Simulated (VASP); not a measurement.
# Sound and unsound inputs on Nb3Ga

Which changes to a sound input spoil a run on Nb3Ga, which are harmless, and which give a warning? All runs use PBEsol. The start is a cell from a database of measured crystal structures.

Calculated with VASP 6.6.1; PBEsol; plane waves and PAW (Nb_sv, Ga_d).

### Step 1. Set-up

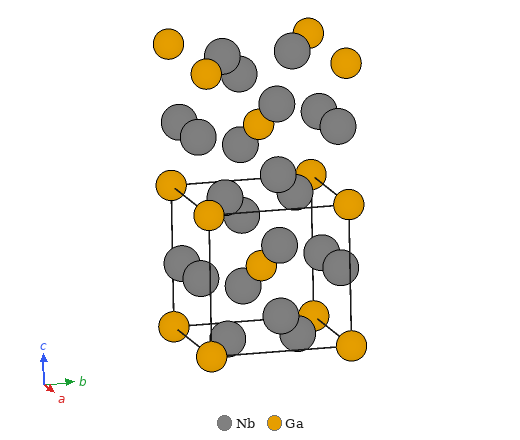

The cell as given, slightly off an axis (niobium grey, gallium orange). 1×1×2 cells are drawn. Some periodic images of atoms are drawn too.

Structure file:

```
Nb Ga
1.0
     5.16400    0.00000    0.00000
     0.00000    5.16400    0.00000
     0.00000    0.00000    5.16400
Nb Ga
6 2
Cartesian
  1.2910 0.0000 2.5820
  2.5820 3.8730 0.0000
  3.8730 0.0000 2.5820
  2.5820 1.2910 0.0000
  0.0000 2.5820 3.8730
  0.0000 2.5820 1.2910
  0.0000 0.0000 0.0000
  2.5820 2.5820 2.5820
```

### Step 2. Reference run

A single point gives energy, forces and stress at these settings. PBEsol restores the gradient expansion of exchange and is tuned for the cells of solids.

INCAR

```
SYSTEM = Nb3Ga
PREC = Accurate
ENCUT = 400
EDIFF = 1E-06
NELM = 100
ISMEAR = -1
SIGMA = 0.05
LREAL = .FALSE.
ALGO = Normal
GGA = PS
NBANDS = 64
LASPH = .TRUE.
LORBIT = 11
LWAVE = .FALSE.
LCHARG = .FALSE.
KPAR = 8
ISIF = 2
```

POSCAR

```
Nb3Ga
1.0
    5.1640000000      0.0000000000      0.0000000000
    0.0000000000      5.1640000000      0.0000000000
    0.0000000000      0.0000000000      5.1640000000
Nb Ga
6 2
Direct
    0.2500000000      0.0000000000      0.5000000000
    0.5000000000      0.7500000000      0.0000000000
    0.7500000000      0.0000000000      0.5000000000
    0.5000000000      0.2500000000      0.0000000000
    0.0000000000      0.5000000000      0.7500000000
    0.0000000000      0.5000000000      0.2500000000
    0.0000000000      0.0000000000      0.0000000000
    0.5000000000      0.5000000000      0.5000000000
```

KPOINTS

```
Automatic mesh
0
Gamma
5 5 5
0 0 0
```

The projector-augmented-wave data sets are Nb_sv and Ga_d (PBE family, release 64).

The run is started by

```console
mpirun -np 8 vasp_std
```

Output:

```text
[banner, memory and clock lines left out]
running    8 mpi-ranks, on    1 nodes
 distrk:  each k-point on    1 cores,    8 groups
 distr:  one band on    1 cores,    1 groups

 POSCAR found type information on POSCAR NbGa
 POSCAR found :  2 types and       8 ions
|                                                                             |
|           W    W    AA    RRRRR   N    N  II  N    N   GGGG   !!!           |
|           W    W   A  A   R    R  NN   N  II  NN   N  G    G  !!!           |
|           W    W  A    A  R    R  N N  N  II  N N  N  G       !!!           |
|           W WW W  AAAAAA  RRRRR   N  N N  II  N  N N  G  GGG   !            |
|           WW  WW  A    A  R   R   N   NN  II  N   NN  G    G                |
|           W    W  A    A  R    R  N    N  II  N    N   GGGG   !!!           |
|                                                                             |
|     For optimal performance we recommend to set                             |
|       NCORE = 2 up to number-of-cores-per-socket                            |
|     NCORE specifies how many cores store one orbital (NPAR=cpu/NCORE).      |
|     This setting can greatly improve the performance of VASP for DFT.       |
|     The default, NCORE=1 might be grossly inefficient on modern             |
|     multi-core architectures or massively parallel machines. Do your        |
|     Unfortunately you need to use the default for GW and RPA                |
|     calculations (for HF NCORE is supported but not extensively tested      |
|     yet).                                                                   |
|                                                                             |

|                                                                             |
|               ----> ADVICE to this user running VASP <----                  |
|                                                                             |
|     You enforced a specific xc type in the INCAR file but a different       |
|     [... a line on the potential file left out ...]
|     I HOPE YOU KNOW WHAT YOU ARE DOING!                                     |
|                                                                             |

 LDA part: xc-table for (Slater+PW92), standard interpolation
 POSCAR, INCAR and KPOINTS ok, starting setup
 FFT: planning ... GRIDC
 FFT: planning ... GRID_SOFT
 FFT: planning ... GRID
 WAVECAR not read
 entering main loop
       N       E                     dE             d eps       ncg     rms          rms(c)
DAV:   1     0.143932193836E+04    0.14393E+04   -0.44037E+04  1464   0.193E+03
DAV:   2     0.130569065152E+03   -0.13088E+04   -0.12714E+04  1360   0.718E+02
DAV:   3    -0.538968572978E+02   -0.18447E+03   -0.17705E+03  1744   0.215E+02
DAV:   4    -0.757083532878E+02   -0.21811E+02   -0.21316E+02  1984   0.649E+01
DAV:   5    -0.773176844844E+02   -0.16093E+01   -0.15970E+01  2312   0.152E+01    0.190E+01
DAV:   6    -0.742946874474E+02    0.30230E+01   -0.87701E+00  1736   0.144E+01    0.637E+00
DAV:   7    -0.740324948907E+02    0.26219E+00   -0.21152E+00  2056   0.682E+00    0.264E+00
DAV:   8    -0.740340113520E+02   -0.15165E-02   -0.17747E-01  1840   0.185E+00    0.104E+00
DAV:   9    -0.740356044086E+02   -0.15931E-02   -0.34306E-02  1920   0.103E+00    0.348E-01
DAV:  10    -0.740359311035E+02   -0.32669E-03   -0.66036E-03  1912   0.391E-01    0.450E-02
DAV:  11    -0.740359575299E+02   -0.26426E-04   -0.78963E-04  2072   0.151E-01    0.258E-02
DAV:  12    -0.740359574406E+02    0.89332E-07   -0.63498E-05  2080   0.309E-02    0.551E-03
DAV:  13    -0.740359583832E+02   -0.94268E-06   -0.63562E-06  1432   0.124E-02
   1 F= -.74035958E+02 E0= -.73987607E+02  d E =-.967030E-01
```

The job ended after 8.2 s (8 MPI ranks of Intel Xeon 6975P-C (Granite Rapids), shared host; peak memory 1.9 GiB).

The logs omit lines about the potential files and the build; timing stands in the text.

From OUTCAR (step 2):

```text
ion  position               nearest neighbor table
   1  0.250  0.000  0.500-   3 2.58   3 2.58   8 2.89   7 2.89   8 2.89   7 2.89
   2  0.500  0.750  0.000-   4 2.58   4 2.58   8 2.89   8 2.89   7 2.89   7 2.89
   3  0.750  0.000  0.500-   1 2.58   1 2.58   8 2.89   7 2.89   8 2.89   7 2.89
   4  0.500  0.250  0.000-   2 2.58   2 2.58   8 2.89   8 2.89   7 2.89   7 2.89
   5  0.000  0.500  0.750-   6 2.58   6 2.58   8 2.89   7 2.89   7 2.89   8 2.89
   6  0.000  0.500  0.250-   5 2.58   5 2.58   8 2.89   7 2.89   7 2.89   8 2.89
   7  0.000  0.000  0.000-   1 2.89   2 2.89   3 2.89   4 2.89   5 2.89   6 2.89   1 2.89   3 2.89
                             5 2.89   6 2.89   2 2.89   4 2.89
   8  0.500  0.500  0.500-   1 2.89   2 2.89   3 2.89   4 2.89   5 2.89   6 2.89   2 2.89   4 2.89
                             1 2.89   3 2.89   5 2.89   6 2.89

  LATTYP: Found a simple cubic cell.
 ALAT       =     5.1640000000

 Subroutine GETGRP returns: Found 48 space group operations
 (whereof 24 operations were pure point group operations)

The static configuration has the point symmetry T_h .
 The point group associated with its full space group is O_h .

 Found     10 irreducible k-points:

   k-points           NKPTS =     10   k-points in BZ     NKDIM =     10   number of bands    NBANDS=     64

   dimension x,y,z NGX =    36 NGY =   36 NGZ =   36
   dimension x,y,z NGXF=    72 NGYF=   72 NGZF=   72

   ENCUT  =  400.0 eV  29.40 Ry    5.42 a.u.   8.42  8.42  8.42*2*pi/ulx,y,z

   NELECT =     104.0000    total number of electrons

 k-points in reciprocal lattice and weights: Automatic mesh
   0.00000000  0.00000000  0.00000000       0.008
   0.20000000  0.00000000  0.00000000       0.048
   0.40000000  0.00000000  0.00000000       0.048
   0.20000000  0.20000000  0.00000000       0.096
   0.40000000  0.20000000  0.00000000       0.192
   0.40000000  0.40000000  0.00000000       0.096
   0.20000000  0.20000000  0.20000000       0.064
   0.40000000  0.20000000  0.20000000       0.192
   0.40000000  0.40000000  0.20000000       0.192
   0.40000000  0.40000000  0.40000000       0.064

 average (electrostatic) potential at core
       1 -77.5726       2 -77.5726       3 -77.5726       4 -77.5726       5 -77.5726
       6 -77.5726       7 -59.0225       8 -59.0225

 E-fermi :  10.3322

 k-point     1 :       0.0000    0.0000    0.0000
  band No.  band energies     occupation
    ...
     50       9.8545      1.99986
     51       9.8545      1.99986
     52       9.8545      1.99986
     53      10.3090      1.22863
     54      10.3090      1.22863
     55      13.0524      0.00000
     56      13.0525      0.00000
     57      13.0526      0.00000
     58      13.3436      0.00000
     59      14.1284      0.00000
    ...

 k-point     2 :       0.2000    0.0000    0.0000
  band No.  band energies     occupation
    ...
     48       8.6959      2.00000
     49       9.0880      2.00000
     50       9.8250      1.99992
     51      10.0226      1.99592
     52      10.0226      1.99592
     53      10.4129      0.33249
     54      10.4470      0.18298
     55      12.6196      0.00000
     56      12.8910      0.00000
     57      12.8911      0.00000
    ...

 k-point     3 :       0.4000    0.0000    0.0000
  band No.  band energies     occupation
    ...
     50       9.6783      2.00000
     51       9.7289      1.99999
     52       9.7289      1.99999
     53      10.1483      1.95075
     54      10.3380      0.94219
     55      11.7659      0.00000
     56      12.7840      0.00000
     57      12.7840      0.00000
     58      12.9488      0.00000
     59      13.2840      0.00000
    ...

  Total       -4.0910805     -4.0910805     -4.0910805      0.0000000      0.0000000     -0.0000000
  in kB      -47.5981319    -47.5981319    -47.5981319      0.0000000      0.0000000     -0.0000000
  external PRESSURE =     -47.5981319 kB  Pullay stress =       0.0000000 kB

  energy-cutoff  :      400.00
  volume of cell :      137.71
      direct lattice vectors                 reciprocal lattice vectors
     5.164000000  0.000000000  0.000000000     0.193648335  0.000000000  0.000000000
     0.000000000  5.164000000  0.000000000     0.000000000  0.193648335  0.000000000
     0.000000000  0.000000000  5.164000000     0.000000000  0.000000000  0.193648335

 POSITION                                       TOTAL-FORCE (eV/Angst)
 -----------------------------------------------------------------------------------
      1.29100      0.00000      2.58200         0.000000      0.000000     -0.000000
      2.58200      3.87300      0.00000        -0.000000     -0.000000     -0.000000
      3.87300      0.00000      2.58200        -0.000000      0.000000      0.000000
      2.58200      1.29100      0.00000         0.000000      0.000000      0.000000
      0.00000      2.58200      3.87300         0.000000      0.000000     -0.000000
      0.00000      2.58200      1.29100         0.000000     -0.000000      0.000000
      0.00000      0.00000      0.00000         0.000000     -0.000000     -0.000000
      2.58200      2.58200      2.58200         0.000000     -0.000000     -0.000000
 -----------------------------------------------------------------------------------
    total drift:                                0.000000      0.000000     -0.000000

  FREE ENERGIE OF THE ION-ELECTRON SYSTEM (eV)
  ---------------------------------------------------
  free  energy   TOTEN  =       -74.0359583832 eV

  energy  without entropy=      -73.9392554214  energy(sigma->0) =      -73.98760690

 total charge
# of ion       s       p       d       tot
------------------------------------------
    1        2.197   5.997   2.548  10.743
    2        2.197   5.997   2.548  10.743
    3        2.197   5.997   2.548  10.743
    4        2.197   5.997   2.548  10.743
    5        2.197   5.997   2.548  10.743
    6        2.197   5.997   2.548  10.743
    7        0.879   0.917   9.979  11.775
    8        0.879   0.917   9.979  11.775
--------------------------------------------------
tot         14.943  37.818  35.247  88.009

[... 3 further parts left out ...]
```

The k-mesh is coarse for a metal. The PAW data sets were made with PBE, which is usual practice but a small mismatch for other functionals. At this level the cell is under a tension of 4.8 GPa, so at these settings it is away from equilibrium.

Numbers from this step:

```
SCF cycles              : 13
electrons               : 104
bands                   : 64
irreducible k-points    : 10
symmetry operations     : 48
free energy (TOTEN)     : -74.0360 eV
energy at zero smearing : -73.9876 eV
Fermi energy            : 10.33 eV
pressure                : -4.760 GPa
metallic                : yes
```

The pressure is -4.76 GPa and the largest force 0.000 eV/Å, so the cell is not at a minimum at these settings.

### Step 3. A single point (PBEsol), changed input

A single point gives energy, forces and stress at these settings. Some settings are moved from the usual, to see what they do.

Changes to INCAR since step 2:

```diff
@@ -17 +17,2 @@
 ISIF = 2
+NELMIN = 4
```

POSCAR is that of step 2.

KPOINTS

```
Automatic mesh
0
Gamma
1 1 1
0 0 0
```

The run is started by

```console
mpirun -np 8 vasp_std
```

Output:

```text
[banner, memory and clock lines left out]
running    8 mpi-ranks, on    1 nodes
 distrk:  each k-point on    1 cores,    8 groups
 distr:  one band on    1 cores,    1 groups

 POSCAR found type information on POSCAR NbGa
 POSCAR found :  2 types and       8 ions
 [... a notice as in an earlier step ...]

 [... a notice as in an earlier step ...]

 LDA part: xc-table for (Slater+PW92), standard interpolation
 POSCAR, INCAR and KPOINTS ok, starting setup
 FFT: planning ... GRIDC
 FFT: planning ... GRID_SOFT
 FFT: planning ... GRID
 WAVECAR not read
 entering main loop
       N       E                     dE             d eps       ncg     rms          rms(c)
DAV:   1     0.148109392769E+04    0.14811E+04   -0.43320E+04   152   0.198E+03
DAV:   2     0.134282466930E+03   -0.13468E+04   -0.13033E+04   136   0.745E+02
DAV:   3    -0.656612685431E+02   -0.19994E+03   -0.19479E+03   176   0.223E+02
DAV:   4    -0.857220322197E+02   -0.20061E+02   -0.19797E+02   192   0.671E+01
DAV:   5    -0.871212703397E+02   -0.13992E+01   -0.13936E+01   224   0.145E+01    0.220E+01
DAV:   6    -0.838301428797E+02    0.32911E+01   -0.90180E+00   176   0.152E+01    0.780E+00
DAV:   7    -0.834658598728E+02    0.36428E+00   -0.23414E+00   208   0.742E+00    0.295E+00
DAV:   8    -0.834575461278E+02    0.83137E-02   -0.21482E-01   192   0.211E+00    0.560E-01
DAV:   9    -0.834581978876E+02   -0.65176E-03   -0.37126E-02   200   0.919E-01    0.385E-01
DAV:  10    -0.834585850966E+02   -0.38721E-03   -0.44500E-03   192   0.332E-01    0.537E-02
DAV:  11    -0.834585698124E+02    0.15284E-04   -0.40260E-04   208   0.906E-02    0.222E-02
DAV:  12    -0.834585710677E+02   -0.12554E-05   -0.34166E-05   208   0.287E-02    0.629E-03
DAV:  13    -0.834585717164E+02   -0.64868E-06   -0.43307E-06   160   0.783E-03
   1 F= -.83458572E+02 E0= -.83432339E+02  d E =-.524647E-01
```

Wall time 5.2 s (8 MPI ranks); peak memory 1.6 GiB; 37 s of CPU time.

OUTCAR, selected parts (step 3):

```text
 Found      1 irreducible k-points:

   k-points           NKPTS =      1   k-points in BZ     NKDIM =      1   number of bands    NBANDS=     64

   NELECT =     104.0000    total number of electrons

 E-fermi :  10.0844

 k-point     1 :       0.0000    0.0000    0.0000
  band No.  band energies     occupation
    ...
     48       8.8337      2.00000
     49       9.0209      2.00000
     50       9.8852      1.96348
     51       9.8852      1.96348
     52       9.8852      1.96348
     53      10.2629      0.05478
     54      10.2629      0.05478
     55      12.9993      0.00000
     56      12.9993      0.00000
     57      12.9995      0.00000
    ...

  Total      -16.8411589    -16.8411589    -16.8411589      0.0000000      0.0000000     -0.0000000
  in kB     -195.9403387   -195.9403387   -195.9403387      0.0000000      0.0000000     -0.0000000
  external PRESSURE =    -195.9403387 kB  Pullay stress =       0.0000000 kB

 POSITION                                       TOTAL-FORCE (eV/Angst)
 -----------------------------------------------------------------------------------
      1.29100      0.00000      2.58200        -0.000000     -0.000000     -0.000000
      2.58200      3.87300      0.00000        -0.000000     -0.000000     -0.000000
      3.87300      0.00000      2.58200         0.000000      0.000000     -0.000000
      2.58200      1.29100      0.00000        -0.000000      0.000000      0.000000
      0.00000      2.58200      3.87300         0.000000     -0.000000     -0.000000
      0.00000      2.58200      1.29100         0.000000     -0.000000      0.000000
      0.00000      0.00000      0.00000         0.000000     -0.000000      0.000000
      2.58200      2.58200      2.58200         0.000000     -0.000000      0.000000
 -----------------------------------------------------------------------------------
    total drift:                                0.000000      0.000000     -0.000000

  FREE ENERGIE OF THE ION-ELECTRON SYSTEM (eV)
  ---------------------------------------------------
  free  energy   TOTEN  =       -83.4585717164 eV

  energy  without entropy=      -83.4061070104  energy(sigma->0) =      -83.43233936

 total charge
# of ion       s       p       d       tot
------------------------------------------
    1        2.190   5.994   2.551  10.734
    2        2.190   5.994   2.551  10.734
    3        2.190   5.994   2.551  10.734
    4        2.190   5.994   2.551  10.734
    5        2.190   5.994   2.551  10.734
    6        2.190   5.994   2.551  10.734
    7        0.792   0.973   9.965  11.730
    8        0.792   0.973   9.965  11.730
--------------------------------------------------
tot         14.723  37.910  35.234  87.867

[... 7 parts as in an earlier step ...]

[... 2 further parts left out ...]
```

The run converged; its settings lie outside those of the reference runs, so its numbers are set aside.

Against the sound run on this cell (reference run) the energy at zero smearing moves by -1180.6 meV an atom and the pressure by -14.83 GPa.

Settings moved from the usual: k-mesh = 1×1×1 and NELMIN = 4.

The mesh holds 1 irreducible points against 10. NELMIN and ALGO act on the way to self-consistency or on speed; a fully converged result doesn't depend on them, though slow mixing can meet EDIFF with the stress still off.

(Part 1 of 4 ends here.)

[Lines on the potential files, build, host, timing and source positions are cut from VASP's logs without a mark.]

[Logs are printed without paths, hosts, clocks, repeated set-up lines and the standing remarks that a program may print on its own settings, such as how far it seeks lower states.]

[Hosts, paths, dates, database ids (printed as entryN), source tags and the programs' standing remarks are cut or masked in the printed files.]

[A measured line is paired with the nearest computed mode of its activity, which favours agreement.]

[In band tables of VASP the shares of atoms and orbitals are scaled to a sum of 1 inside the atoms' spheres.]
